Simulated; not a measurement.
# AlNiF6: two electronic states of one cell

Aim: solve AlNiF6 (derived from a known structure by exchanging atoms) from each of its saved states, at one geometry and mesh, and see which is lowest and how they differ.

All numbers below are computed with an electronic-structure code (DFT, r2SCAN, plane waves, PAW).

## Step 1: Geometry

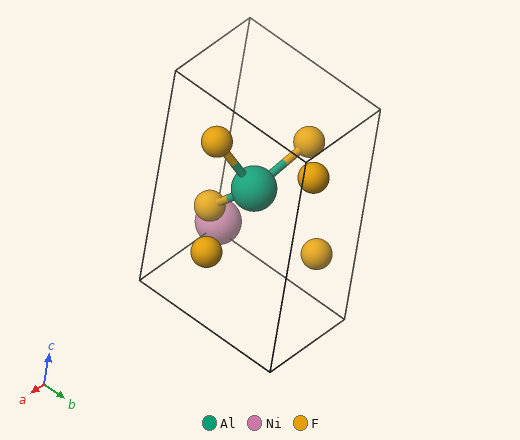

The structure slightly off an axis: aluminium teal, nickel pink, fluorine amber.

Cell: a = 4.829 Å, b = 4.736 Å, c = 4.983 Å, α = 116.33°, β = 117.99°, γ = 62.85°. First neighbours, in Å: Al1: 3 F at 1.64 to 1.84; Ni2: 6 F at 1.53 to 2.02; F3: 1 Al at 1.84, 1 Ni at 1.95; F4: 1 Al at 1.72, 1 Ni at 2.02; F5: 1 Ni at 1.86; F6: 1 Ni at 1.53; F7: 1 Ni at 1.71; F8: 1 Al at 1.64, 1 Ni at 1.69.

As a file:

```cif
data_structure
_symmetry_space_group_name_H-M 'P 1'
_symmetry_Int_Tables_number 1
_cell_length_a 4.8291
_cell_length_b 4.7365
_cell_length_c 4.9833
_cell_angle_alpha 116.333
_cell_angle_beta 117.994
_cell_angle_gamma 62.847
_cell_volume 85.65
loop_
_atom_site_label
_atom_site_type_symbol
_atom_site_fract_x
_atom_site_fract_y
_atom_site_fract_z
_atom_site_occupancy
Al1 Al 0.48349 0.44465 0.50244 1
Ni1 Ni 0.01433 0.02912 0.04509 1
F1 F 0.21527 0.64677 0.74567 1
F2 F 0.87057 0.30855 0.76345 1
F3 F 0.63479 0.90583 0.79382 1
F4 F 0.81774 0.34276 0.23997 1
F5 F 0.06955 0.76366 0.22561 1
F6 F 0.37512 0.11363 0.24835 1
```

The states: A, Ni2 up (collinear spin); B, Ni2 up (collinear spin). Each run reads its own saved solution as saved_state.

## Step 2: State A: the run

input.yaml reads:

```yaml
crystal:
  lattice:
    - [2.539403, 4.107551, -0.003915]
    - [-2.447677, 4.054593, 0.057325]
    - [-0.085429, -2.693091, 4.191987]
  atoms:
    - { symbol: Al, position: [0.483488, 0.444651, 0.502439] }
    - { symbol: Ni, position: [0.01433, 0.029121, 0.045086], spin: 2.0 }
    - { symbol: F, position: [0.215267, 0.646766, 0.745673] }
    - { symbol: F, position: [0.870575, 0.308549, 0.763449] }
    - { symbol: F, position: [0.634795, 0.905834, 0.793818] }
    - { symbol: F, position: [0.817736, 0.342761, 0.239972] }
    - { symbol: F, position: [0.069549, 0.763661, 0.225611] }
    - { symbol: F, position: [0.375123, 0.113625, 0.248354] }
kpoints:
  mp_grid: { grid: [5, 5, 4], shift: [0.0, 0.0, 0.5] }
magnetization:
  spin_polarized: true
scf:
  occupations: { method: fermi_dirac, width: 0.0259 }
  lower_state_search: "off"
  max_iter: 200
hamiltonian:
  pseudopotentials: { kind: paw }
  xc: r2scan
basis:
  ecutwfc: 500
  fft_grid_basis: typed
output:
  forces: true
  stress: true
  eigenvalues: true
  populations: true
  elf: true
  write_potential: true
  volumetric_format: npy
  dos:
    e_range: [-12, 8]
    de: 0.05
    projected: { site_lists: { Al: [Al], F: [F], Ni: [Ni] } }
checkpoint:
  read: saved_state
```

Standard output (excerpt; [...] marks lines left out):

```text
Warning: RAYON_NUM_THREADS=1 ignored (pool sized by the plan → 1); use --threads N
[...]
Pseudopotentials: kind: paw
Pseudopotential: Al, paw, valence charge 3, recommended cutoff 500 eV (meta_gga), Al.paw
Pseudopotential: Ni, paw, valence charge 18, recommended cutoff 500 eV (meta_gga), Ni.paw
Pseudopotential: F, paw, valence charge 7, recommended cutoff 500 eV (meta_gga), F.paw
Functional definition: r2SCAN
[...]
Crystal: 8 atoms, lattice volume = 85.653 Å³
Basis set: ecut = 500 eV, 2169 PW (Γ), exchange–correlation on 144×144×160 points (64 copies of the dense FFT grid, shifted against one another)
Bands: 41, of which v1, the nominal top of the filled ones, is band 32 counted from 1 (31 counted from 0)
Symmetry: 1 space group operations
Space group: P1 (ITA 1), of the structure as read, at distance tolerance 4.4e-5 Å
Magnetic group: BNS 1.1 (UNI 1), of the structure as read, at distance tolerance 4.4e-5 Å
k-points: 50 of 100 (time reversal used)
[...]
Starting moments: Σ|m| = 2 μB on 1 of 8 sites; this step starts from the density that it was given
[...]
SCF iter   1: F=-11245.294524 eV  HF=-11244.172494 eV  |F-HF|=1.12e0  |Δ(HF+E_count)|=         —  Δρ=2.56e-2 (↑6.14e-3 ↓2.56e-2)  dr2=3.69e-2  dr2_τ=2.51e-2  dr2_m=1.22e-1  M=3.000 μB ∫|m|=3.112 μB  β_m=1.00  ethr=5.87e-5  ⟨swp⟩=2.5  Hψ=27375  notcnv=0
[...]
SCF converged after 10 iterations
Magnetization: 3.0000 μB (33.0000 up, 30.0000 down)
Absolute magnetization: 3.0759 μB (∫|ρ↑−ρ↓|, with the PAW one-centre terms)
Spin contamination: 0.0038 ħ² per cell (⟨S²⟩ above its minimum at these occupations)
[...]
Free energy (F): -11245.347346 eV
[...]
E sigma→0 (E₀):  -11245.347346 eV
Entropy (-TS):   -0.000000 eV (-0.000 meV/atom)
Fermi energy:    4.118090 eV
[...]
--- Forces (eV/Å), atoms counted from 1 ---
  atom   1  Al    -2.80157141     2.74974304     2.81732259
  atom   2  Ni     5.29673129    -1.83916414   -10.15002952
  atom   3  F      1.62718279     0.87602789    -1.03912327
  atom   4  F      0.17258295    -0.51178234    -0.92197386
  atom   5  F     -0.68209033    -1.21364078    -2.37736240
  atom   6  F    -10.32812578    -1.15040177     6.62865329
  atom   7  F      3.91545953    -2.33975955     3.19414921
  atom   8  F      2.79987540     3.42897739     1.84842586
[...]
--- Stress (GPa, compression-positive) ---
       22.141775      -0.212211      -7.491151
       -0.212292      18.400724       5.798837
       -7.491312       5.798900      20.134691
  P = ⅓ Tr σ = 20.2257 GPa (202.257 kbar)
--- Band table (eV; the first three rows and the last of 100) ---
[...]
--- Löwdin populations: 8 sites ---
  site symbol       q [e]    m [muB]
     0     Al      1.4520     0.0085
     1     Ni     16.2480     2.0609
     2      F      7.5468     0.0720
     3      F      7.5391     0.0625
     4      F      7.5596     0.1428
     5      F      7.4076     0.3378
     6      F      7.4964     0.1999
     7      F      7.4990     0.1018
  spilling = 0.003990 (of n_electrons = 63.000000)
```

Wall time 1.9 min (1 thread of an x86-64 CPU, shared host); peak memory 0.77 GiB.

## Step 3: State A: levels and charges

Counts of states in windows (eV from the Fermi level; tetrahedra), total and projected:

```csv
from,to,total,up,down,F p,Ni d
-9.0,-8.0,2.43,1.43,1.00,1.70,0.53
-8.0,-7.0,3.00,2.00,1.00,2.01,0.80
-7.0,-6.0,4.86,2.58,2.28,3.57,1.05
-6.0,-5.0,5.98,2.43,3.55,4.98,0.74
-5.0,-4.0,4.86,2.61,2.25,4.24,0.45
-4.0,-3.0,6.61,3.25,3.36,5.89,0.54
-3.0,-2.0,6.70,4.14,2.56,5.58,1.00
-2.0,-1.0,4.98,2.00,2.97,3.82,1.08
-1.0,0.0,3.03,2.00,1.02,1.57,1.37
0.0,1.0,1.00,0.00,1.00,0.26,0.73
1.0,2.0,0.00,0.00,0.00,0.00,0.00
2.0,3.0,1.16,0.00,1.16,0.32,0.77
3.0,4.0,0.84,0.00,0.84,0.24,0.54
```

On the mesh the valence top lies at -0.32 eV and the conduction bottom at 0.33 eV on this scale.

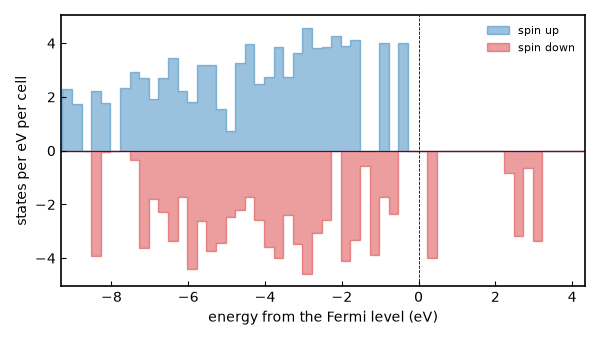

Density of states by spin, in bins of 0.25 eV.

By element, from the tables in the log (a charge is positive for electrons lost):

```csv
element,atoms,Löwdin charge (e),"sphere moment, size (μB)"
Al,1,+1.55,0.00
Ni,1,+1.75,2.00
F,6,-0.56 to -0.41,0.06 to 0.23
```

Löwdin charges rest on a small set of atomic orbitals that misses 0.4 % of the electrons, so they need not add up to the cell's charge and can differ from Bader's even in sign.

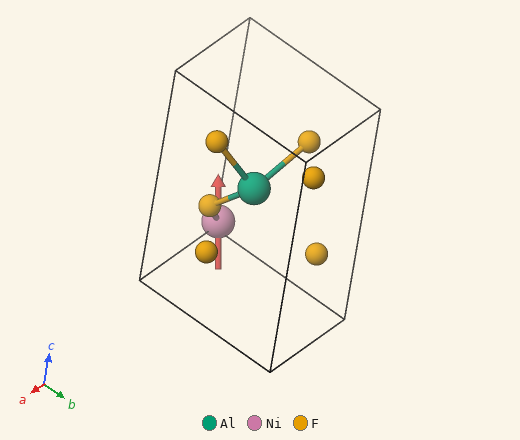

Site moments over 0.3 μB, as arrows (values hang on how the density is shared out, so they can differ from the log's spheres): up red, down blue; without spin-orbit coupling their axis is free, so they are drawn up the page.

## Step 4: State B: the run

Edit input.yaml of step 2 so:

```diff
@@ -7,3 +7,3 @@
     - { symbol: Al, position: [0.483488, 0.444651, 0.502439] }
-    - { symbol: Ni, position: [0.01433, 0.029121, 0.045086], spin: 2.0 }
+    - { symbol: Ni, position: [0.01433, 0.029121, 0.045086] }
     - { symbol: F, position: [0.215267, 0.646766, 0.745673] }
```

Standard output (excerpt; [...] marks lines left out):

```text
Warning: RAYON_NUM_THREADS=1 ignored (pool sized by the plan → 1); use --threads N
band count auto-derived: 41 (N_el = 63.0; filled up to band 32; 40 by the electrons, moments and atoms)
[...]
Pseudopotentials: kind: paw
Pseudopotential: Al, paw, valence charge 3, recommended cutoff 500 eV (meta_gga), Al.paw
Pseudopotential: Ni, paw, valence charge 18, recommended cutoff 500 eV (meta_gga), Ni.paw
Pseudopotential: F, paw, valence charge 7, recommended cutoff 500 eV (meta_gga), F.paw
Functional definition: r2SCAN
[...]
Crystal: 8 atoms, lattice volume = 85.653 Å³
Basis set: ecut = 500 eV, 2169 PW (Γ), exchange–correlation on 144×144×160 points (64 copies of the dense FFT grid, shifted against one another)
Bands: 41, of which v1, the nominal top of the filled ones, is band 32 counted from 1 (31 counted from 0)
Symmetry: 1 space group operations
[...]
  atom   2  Ni     4.49349664    -1.35886030   -10.60622063
  atom   3  F      0.85277362     0.67480855    -0.14841253
  atom   4  F      0.02679431    -0.61151489    -0.86473936
  atom   5  F     -0.66907259    -0.53738921    -1.69685554
  atom   6  F     -7.96864383    -0.92787800     5.48913052
  atom   7  F      3.90284944    -2.47888361     3.50858113
  atom   8  F      2.13363008     2.54449455     1.51844141
[...]
--- Stress (GPa, compression-positive) ---
       12.771753      -2.542016      -4.367807
       -2.541917      15.682306       3.413707
       -4.367843       3.413880      14.998366
  P = ⅓ Tr σ = 14.4841 GPa (144.841 kbar)
--- Band table (eV; the first three rows and the last of 100) ---
[...]
--- Löwdin populations: 8 sites ---
  site symbol       q [e]    m [muB]
     0     Al      1.4464     0.0060
     1     Ni     16.4222     0.7788
     2      F      7.5169    -0.0043
     3      F      7.5332     0.0384
     4      F      7.5250     0.0427
     5      F      7.3482    -0.0335
     6      F      7.5052     0.1259
     7      F      7.4671     0.0404
  spilling = 0.003743 (of n_electrons = 63.000000)
```

Run time: 2.5 min. Hardware: 1 thread of an x86-64 CPU, shared host; peak memory 0.79 GiB.

## Step 5: What state B looks like

Counts of states in windows (eV from the Fermi level; tetrahedra), total and projected:

```csv
from,to,total,up,down,F p,Ni d
-9.0,-8.0,1.53,1.00,0.53,1.12,0.28
-8.0,-7.0,4.08,1.98,2.10,3.11,0.74
-7.0,-6.0,5.92,3.05,2.88,4.66,0.99
-6.0,-5.0,5.22,2.45,2.78,4.53,0.51
-5.0,-4.0,6.13,3.01,3.12,5.47,0.46
-4.0,-3.0,6.94,3.47,3.48,6.44,0.38
-3.0,-2.0,5.26,2.86,2.40,4.51,0.66
-2.0,-1.0,5.19,2.19,3.00,1.93,3.20
-1.0,0.0,1.00,1.00,0.00,0.48,0.49
0.0,1.0,1.00,1.00,0.00,0.39,0.55
1.0,2.0,1.00,0.00,1.00,0.32,0.61
2.0,3.0,1.00,0.00,1.00,0.25,0.70
3.0,4.0,0.00,0.00,0.00,0.00,0.00
```

On the mesh the valence top lies at -0.42 eV and the conduction bottom at 0.40 eV on this scale.

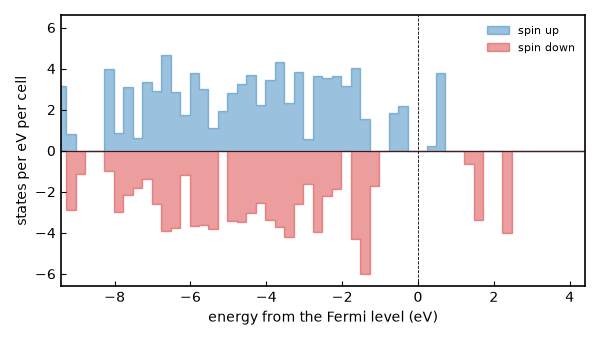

Density of states by spin, in bins of 0.25 eV.

Gathered by element (positive charge: electrons given up):

```csv
element,atoms,Löwdin charge (e),"sphere moment, size (μB)"
Al,1,+1.55,0.00
Ni,1,+1.58,0.75
F,6,-0.53 to -0.35,0.00 to 0.09
```

The Löwdin projection spills 0.4 % of the electrons and depends on the orbitals chosen; where it disagrees with Bader's partition, neither is an observable.

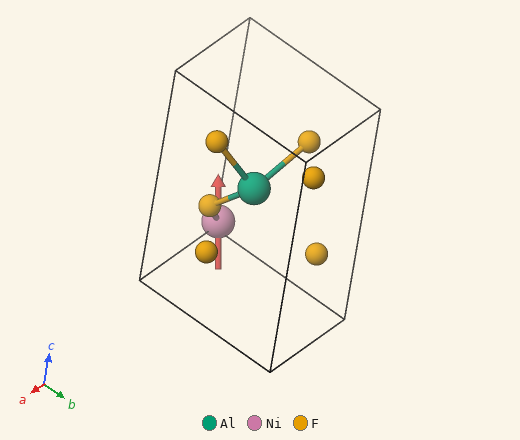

Site moments over 0.3 μB, as arrows (values hang on how the density is shared out, so they can differ from the log's spheres): up red, down blue; without spin-orbit coupling their axis is free, so they are drawn up the page.

## Step 6: The states side by side

```csv
state,free energy (meV/atom),largest site moment (μB),size of the net moment (μB/cell),gap (eV),pressure (GPa),largest force (eV/Å),SCF cycles
A,64.5,2.00,3.00,0.65,20.2,12.33,10
B,0.0,0.75,1.00,0.82,14.5,11.60,13
```

What this shows: State B wins by 64.5 meV per atom over A. At the same volume their pressures differ by 5.7 GPa, the state with the larger moments having the higher pressure, so it wants the larger volume, as magnetism tends to expand a lattice. Every run converged, so convergence alone does not show that a state is the lowest.

Limits of this run: atoms or cell far from equilibrium; gaps of Fe, Co and Ni magnets come out low on these datasets.
